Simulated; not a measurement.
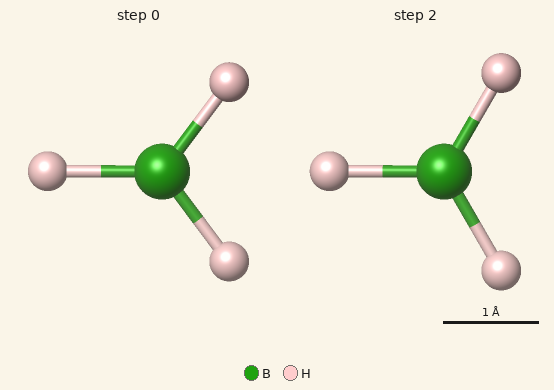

The structure of BH3 before (left) and after (right) a relaxation, at one scale.

Style: ball-and-stick. Shown face on.

The run was meant to prepare an end point of a later path (reaction) calculation, from a guessed geometry; whether the relaxed structure still is that end point isn't judged here.

Level of theory: RKS PBE0-D4/def2-SVP.

Input
```yaml
crystal:
  periodic: [false, false, false]
  atoms:
    - { symbol: B, position_ang: [0.257942, 0.0, 0.148937] }
    - { symbol: H, position_ang: [0.394653, 0.0, 1.32465] }
    - { symbol: H, position_ang: [1.344521, 0.0, -0.320464] }
    - { symbol: H, position_ang: [-0.784616, 0.0, -0.453023] }
basis:
  gaussian: { orbitals: def2-SVP }
hamiltonian:
  xc: pbe0
  dispersion: d4
relax:
  f_tol: 0.03
  max_steps: 50
```

Command:
```bash
dft run input.yaml --threads 1 --pin off --max-ram 2048MiB --backend cpu --events-out ev --progress --plain --runs-dir out
```

Question: What changed between the two?

Answer: The largest moves after the best rigid fit, 0.11 Å, are those of H2 and H3. By element the largest moves are H 0.11 Å, B 0.05 Å. Among the contacts that change: B1–H2 1.184 → 1.207 Å. Among the angles between lasting bonds that change: H2–B1–H3 106.7° → 120.2°, H2–B1–H4 126.6° → 119.9°. After 2 geometry steps the energy has fallen by 2.51 kcal/mol. The largest force component goes from 0.91 to 0.012 eV/Å. The run took 1 s on 1 thread of Arm Neoverse V2, on a shared host, peak memory 0.08 GiB.
